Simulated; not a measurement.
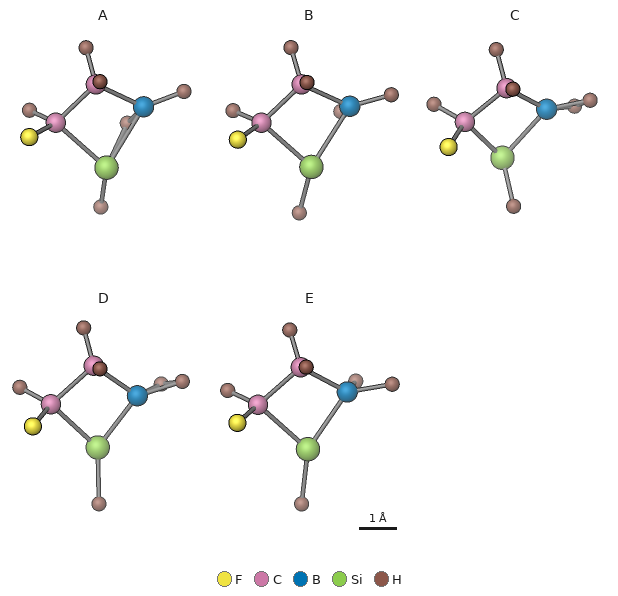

5 geometries from one relaxation of C$_{2}$H$_{6}$BFSi, in shuffled order. A ball-and-stick model, seen at a tilt.

The run was meant to prepare an end point of a later path (hydrogen shift) calculation, from a guessed geometry; whether the relaxed structure still is that end point isn't judged here.

All numbers below come from an electronic-structure code, RKS BLYP-D4/cc-pVDZ. Settings: no spin polarisation; force threshold 0.02 eV/Å; at most 50 steps.

Question: Put them in the order of the run, from the start to the converged end.

Answer: C, D, E, B, A. They are steps 0, 3, 5, 8, 16, at +3.655 eV, +1.935 eV, +0.917 eV, +0.225 eV relative to the last. After 15 accepted moves (16 points after the start) the energy has fallen by 3.655 eV. Largest force component: 3.3 eV/Å at the start, 0.0072 eV/Å at the end. The line search rejected the trial step at point 15 of the run, counted from 0. The largest move after the best rigid fit is that of an H atom, 1.09 Å. Largest moves by element: H 1.09 Å, Si 0.83 Å, F 0.37 Å, B 0.33 Å, C 0.11 Å. Near-neighbour distances that change, for instance: H–H 0.873 → 2.099 Å, H–Si 2.464 → 1.712 Å, B–H 1.170 → 1.380 Å, C–Si 1.836 → 1.956 Å. Bond angles that change, for instance: H–B–H 42.5° → 108.5°, C–B–H 151.8° → 104.2°, Si–B–H 103.3° → 58.1°.

Timing: the BLYP-D4/cc-pVDZ relaxation behind this (11 atoms in its input) took 42 s of wall time on 2 threads of Arm Neoverse V1, with a peak memory of 0.15 GiB. The command was `dft run input.yaml --threads 2 --pin off --max-ram 3072MiB --backend cpu --events-out ev --progress --plain --runs-dir out`. The host was shared, and the program was a development build.
